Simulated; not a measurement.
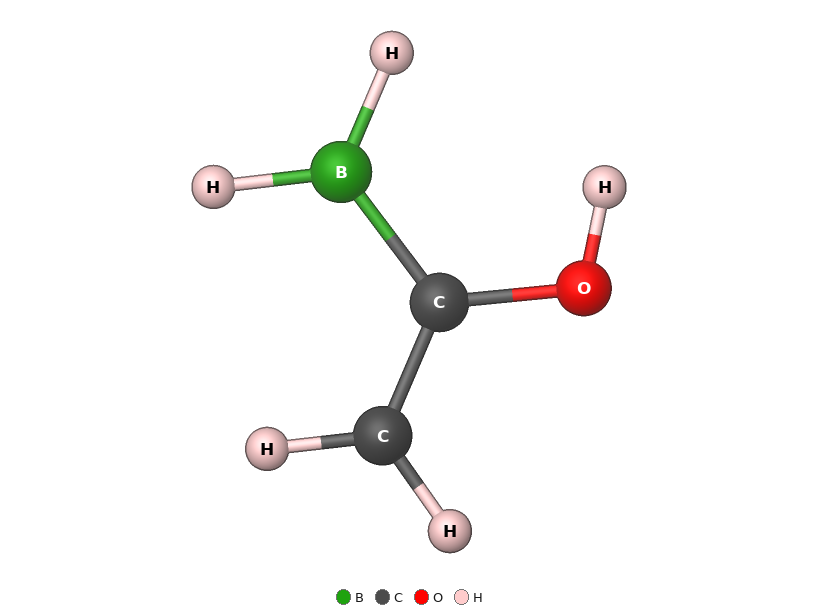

All atoms lie in one plane, which faces the viewer. The geometry was computed by an optimisation with PBE-D4/def2-SVP. No frequency run is at hand to confirm it as a minimum.

List the symmetry elements and name the point group.

Answer. It has 1 mirror plane, so the point group is Cs. The group has 2 operations. The geometry is achiral, and symmetry allows a dipole moment.

A run of the calculation behind this (9 atoms in its input) needed 7 s of wall time on 2 threads of Arm Neoverse V2. The host was shared, so the time is rough. The program was a development build.
